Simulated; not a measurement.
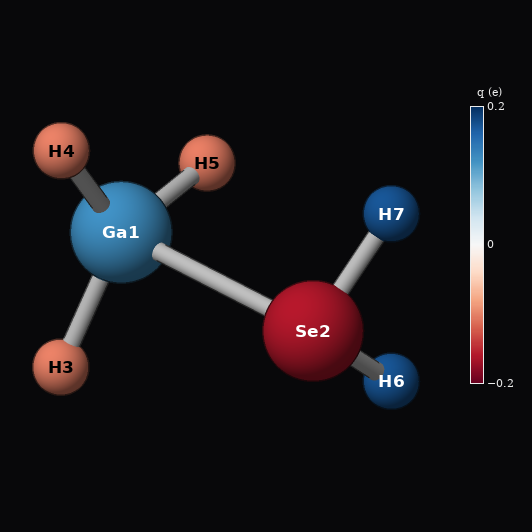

Atoms are coloured by their Mulliken charges. The geometry was computed by an optimisation with PBE0-D4/def2-TZVP. No frequency run is at hand to confirm it as a minimum. Properties computed with RKS PBE0-D4/def2-TZVP.

**Which atom carries the highest charge (most positive or least negative)?**

H6, H7 (0.17 e).

**And the lowest?**

Se2 (−0.16 e).

List the Mulliken charges.

```tsv
atom	value (e)
Ga1	0.12
Se2	−0.16
H3	−0.10
H4	−0.10
H5	−0.10
H6	0.17
H7	0.17
```

Mulliken values depend strongly on the basis set and can even reverse the polarity of a bond.

Cost: the PBE0-D4/def2-TZVP relaxation behind this (7 atoms in its input) took 30 s on 2 threads of Arm Neoverse V1. The host was shared with other jobs. The program was a development build.
